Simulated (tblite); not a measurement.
# Frequency calculation of C₅H₆Br₂ (charge +1)

The run: frequency calculation of C₅H₆Br₂, charge +1, multiplicity 2. Method and program: GFN2-xTB harmonic vibrations, gas phase (tblite 0.8.0).

It belongs to a series of runs on one base structure; here: electron removed.

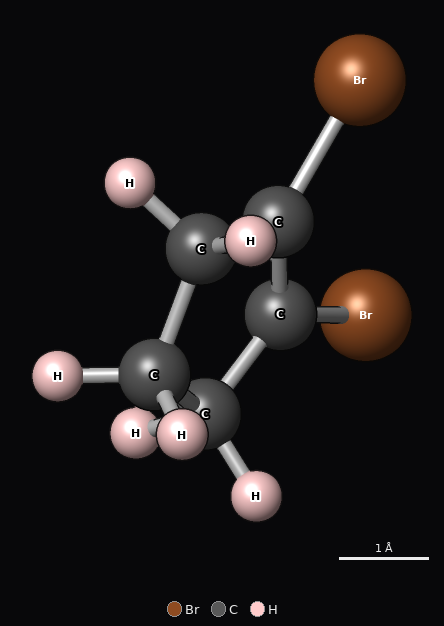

**Figure 1.** The structure as given in the input (ball-and-stick view, seen at a tilt). Bond lengths as drawn: Br–C 1.85 Å, C–C 1.38 to 1.53 Å and C–H 1.09 to 1.10 Å.

The input:
```
{"job": {"kind": "ir", "xc": "GFN2-xTB", "basis": "xTB"}, "charge": 1, "multiplicity": 2}
Br     3.001097    -0.135192    -0.897750
C      1.219682    -0.044626    -0.395041
C      0.714362    -0.473323     0.926367
C     -0.799759    -0.233296     0.880890
C     -1.100717     0.377996    -0.493143
C      0.200446     0.432238    -1.192451
Br     0.419490     1.070276    -2.918219
H      0.972646    -1.519754     1.126112
H      1.206198     0.088372     1.729556
H     -1.345068    -1.167438     1.017861
H     -1.117862     0.430337     1.684982
H     -1.542887     1.378892    -0.421318
H     -1.832015    -0.203995    -1.065573
```

The first line tells a small driver script what to run in tblite; the rest is the geometry in Å.

Machine: 1 CPU thread, shared host.

Launch command:
```bash
OMP_NUM_THREADS=1 python <driver script> task.json out
```

What the program printed:
```
mode    cm-1     km/mol
  1      44.4      5.06
  2     103.5      1.19
  3     110.3      0.02
  4     247.7      0.32
  5     255.5      2.53
  6     377.4      0.48
  7     394.7      0.12
  8     451.0      0.04
  9     703.7      3.06
 10     731.2     40.18
 11     808.1      0.04
 12     849.8      1.08
 13     951.3      0.66
 14     979.7     37.64
 15    1043.0      0.12
 16    1070.0     17.07
 17    1084.9      4.04
 18    1087.4      0.67
 19    1138.9      0.30
 20    1142.8      0.68
 21    1238.8      4.49
 22    1269.2     88.07
 23    1293.7      1.83
 24    1359.4     28.24
 25    1362.2    120.83
 26    1418.1    121.84
 27    1441.8    113.78
 28    2901.5     28.14
 29    2902.9      4.73
 30    2942.7     49.66
 31    2944.0     86.09
 32    2993.6      6.58
 33    3013.1     50.08
```

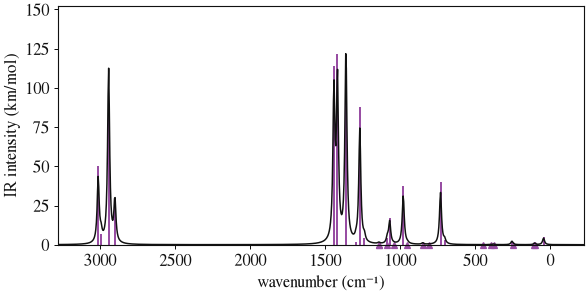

**Figure 2.** Harmonic infrared spectrum, unscaled: sticks (degenerate modes added up, dark ones marked on the axis) with a Lorentzian envelope of 16 cm⁻¹ full width, scaled to the tallest stick. 33 modes from 44 to 3013 cm⁻¹, none imaginary. The strongest line is at 1418 cm⁻¹ (122 km/mol).

Key numbers:

```tsv
quantity	value
outcome	converged
total energy	−583.1746 eV
zero-point energy	58.1210 kcal/mol
peak memory	0.18 GiB
```

Run time: the GFN2-xTB harmonic vibrations run behind this (13 atoms in its input) took 0.37 s of wall time on one thread of Arm Neoverse V2. The machine was shared with other jobs.
